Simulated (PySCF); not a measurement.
**Two runs on C₄H₅F**

System: C₄H₅F, SMILES F[C@H]1C=CC1.
Method of run A: GIAO WP04/pcSseg-2 NMR shielding, non-relativistic, gas phase (PySCF 2.14.0).

The geometry comes from this level: PBE0-D3(BJ)/def2-SVP. Text and figures count atoms from 1; the logs count them from 0 in places.

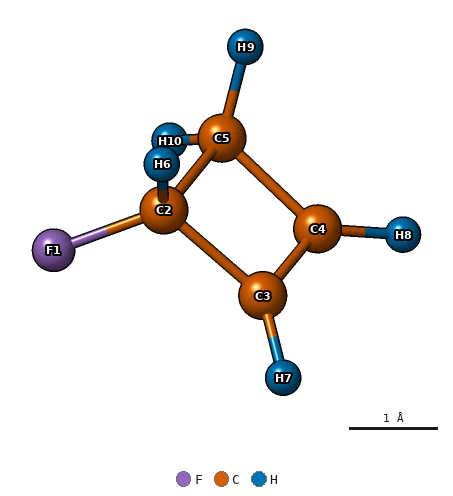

Figure 1. The input geometry (ball-and-stick view, seen at a tilt; atoms are numbered from 1 in the order of the input). Bond lengths as drawn: C–C 1.34 to 1.55 Å, C–F 1.37 Å and C–H 1.09 to 1.10 Å.

## Input file, run A
```
{"job": {"kind": "nmr", "xc": "WP04", "basis": "pcSseg-2", "pop": false}, "charge": 0, "multiplicity": 1}
F     -1.847066     0.800956     0.504010
C     -0.851421     0.366062    -0.328489
C      0.519754     0.949725    -0.119533
C      1.076443    -0.254480     0.081457
C     -0.229466    -1.012044     0.025224
H     -1.224869     0.432004    -1.365977
H      0.905129     1.969949    -0.181668
H      2.110193    -0.591198     0.199143
H     -0.326318    -1.812430    -0.727223
H     -0.593006    -1.380711     0.996659
```

The first line tells a small driver script what to run in PySCF; the rest is the geometry in Å.

Hardware: 1 CPU thread, shared host.

## Output (run A)
```
coarse grid: 8536 points
cycle   1  E = -260.8008927975  dE =  5.807e-01  |g| = 8.377e-01  |ddm| = 2.166e+00
cycle   2  E = -260.6663470800  dE =  1.345e-01  |g| = 1.253e+00  |ddm| = 1.636e+00
cycle   3  E = -260.9175096127  dE = -2.512e-01  |g| = 1.374e-01  |ddm| = 1.174e+00
cycle   4  E = -260.9205892551  dE = -3.080e-03  |g| = 5.190e-02  |ddm| = 1.193e-01
cycle   5  E = -260.9211972452  dE = -6.080e-04  |g| = 8.263e-03  |ddm| = 4.133e-02
cycle   6  E = -260.9212023776  dE = -5.132e-06  |g| = 6.245e-03  |ddm| = 9.277e-03
cycle   7  E = -260.9212122084  dE = -9.831e-06  |g| = 1.027e-03  |ddm| = 4.620e-03
final grid: 83296 points
cycle   8  E = -260.9283881982  dE = -1.241e-04  |g| = 8.662e-03  |ddm| = 5.878e-02
cycle   9  E = -260.9283679717  dE =  2.023e-05  |g| = 1.354e-02  |ddm| = 1.455e-02
cycle  10  E = -260.9284041149  dE = -3.614e-05  |g| = 1.462e-03  |ddm| = 8.244e-03
cycle  11  E = -260.9284044132  dE = -2.983e-07  |g| = 7.504e-04  |ddm| = 1.529e-03
cycle  12  E = -260.9284045256  dE = -1.124e-07  |g| = 3.172e-04  |ddm| = 6.086e-04
cycle  13  E = -260.9284045485  dE = -2.285e-08  |g| = 6.582e-05  |ddm| = 2.567e-04
cycle  14  E = -260.9284045493  dE = -8.731e-10  |g| = 6.464e-06  |ddm| = 4.531e-05
converged SCF energy = -260.9284045493

GIAO shielding tensors (ppm)
atom      isotropic    diamagn.    paramagn.     s11        s22        s33       span
  0 F      362.412     471.201    -108.790    341.128    356.559    389.547     48.419
  1 C       78.243     238.886    -160.643     43.512     63.456    127.760     84.248
  2 C       22.379     258.064    -235.685    -86.314     26.739    126.712    213.026
  3 C       21.641     256.863    -235.222   -101.595     23.953    142.564    244.159
  4 C      127.332     245.676    -118.344    116.471    123.654    141.872     25.401
  5 H       26.477      29.054      -2.577     23.311     26.288     29.831      6.521
  6 H       25.379      30.930      -5.551     24.177     25.273     26.687      2.510
  7 H       25.311      30.605      -5.294     23.663     25.357     26.914      3.252
  8 H       28.859      29.635      -0.776     26.351     27.276     32.950      6.599
  9 H       28.947      30.155      -1.207     26.714     27.886     32.242      5.528
```

For run B the input was changed thus:
```diff
-"xc": "WP04"
+"xc": "wB97X-D"
```

Predict how the results change.

The total energies belong to different methods, so their difference says nothing on which is more stable or more accurate. The HOMO goes from −8.81 to −9.59 eV. The LUMO goes from −2.32 to 1.59 eV. The dipole moment goes from 2.07 to 1.95 D. Of all shieldings, the largest change is that of C2, by +16.3 ppm. The functional changes from WP04 to wB97X-D. Exact exchange removes part of the self-interaction error of semilocal functionals, which pushes filled and empty levels apart. The SCF takes 12 iterations against 14.

## Output (run B)
```
coarse grid: 8536 points
cycle   1  E = -255.1763710772  dE =  8.192e-01  |g| = 5.298e-01  |ddm| = 2.158e+00
cycle   2  E = -255.1784406358  dE = -2.070e-03  |g| = 5.913e-01  |ddm| = 5.720e-01
cycle   3  E = -255.2263910680  dE = -4.795e-02  |g| = 4.960e-02  |ddm| = 3.006e-01
cycle   4  E = -255.2268047961  dE = -4.137e-04  |g| = 2.168e-02  |ddm| = 4.009e-02
cycle   5  E = -255.2269152126  dE = -1.104e-04  |g| = 4.372e-03  |ddm| = 2.378e-02
cycle   6  E = -255.2269203697  dE = -5.157e-06  |g| = 6.666e-04  |ddm| = 4.748e-03
final grid: 83296 points
cycle   7  E = -255.2306667203  dE = -2.064e-04  |g| = 8.817e-03  |ddm| = 7.105e-02
cycle   8  E = -255.2306649488  dE =  1.772e-06  |g| = 1.014e-02  |ddm| = 1.038e-02
cycle   9  E = -255.2306791451  dE = -1.420e-05  |g| = 4.863e-04  |ddm| = 4.568e-03
cycle  10  E = -255.2306791971  dE = -5.200e-08  |g| = 2.921e-04  |ddm| = 7.465e-04
cycle  11  E = -255.2306792168  dE = -1.969e-08  |g| = 4.240e-05  |ddm| = 2.305e-04
cycle  12  E = -255.2306792177  dE = -8.951e-10  |g| = 1.054e-05  |ddm| = 9.171e-05
converged SCF energy = -255.2306792177

GIAO shielding tensors (ppm)
atom      isotropic    diamagn.    paramagn.     s11        s22        s33       span
  0 F      369.014     466.952     -97.938    349.878    367.937    389.226     39.348
  1 C       94.546     237.583    -143.037     60.809     78.968    143.862     83.054
  2 C       31.750     256.718    -224.968    -81.374     35.849    140.774    222.147
  3 C       31.577     255.397    -223.819    -97.519     34.537    157.715    255.234
  4 C      141.855     245.588    -103.733    129.928    139.783    155.854     25.925
  5 H       26.159      28.655      -2.496     22.800     25.949     29.727      6.927
  6 H       24.863      31.091      -6.228     23.474     24.748     26.365      2.891
  7 H       24.754      30.775      -6.021     22.901     24.815     26.547      3.646
  8 H       28.602      29.174      -0.572     25.836     26.861     33.110      7.274
  9 H       28.736      29.593      -0.857     26.308     27.486     32.414      6.106
```

## The two runs side by side

| quantity | run A | run B |
| --- | --- | --- |
| outcome | converged | converged |
| total energy (hartree) | −260.928405 | −255.230679 |
| HOMO (eV) | −8.81 | −9.59 |
| LUMO (eV) | −2.32 | 1.59 |
| dipole moment (D) | 2.07 | 1.95 |
| shielding of F1 (ppm) | 362.4 | 369.0 |
| shielding of C2 (ppm) | 78.2 | 94.5 |
| shielding of C3 (ppm) | 22.4 | 31.7 |
| shielding of C4 (ppm) | 21.6 | 31.6 |
| shielding of C5 (ppm) | 127.3 | 141.9 |
| shielding of H7 (ppm) | 25.4 | 24.9 |
| shielding of H8 (ppm) | 25.3 | 24.8 |
| SCF iterations | 14 | 12 |
| basis functions | 250 | 250 |
| wall time (shared host) | 22 s | 26 s |
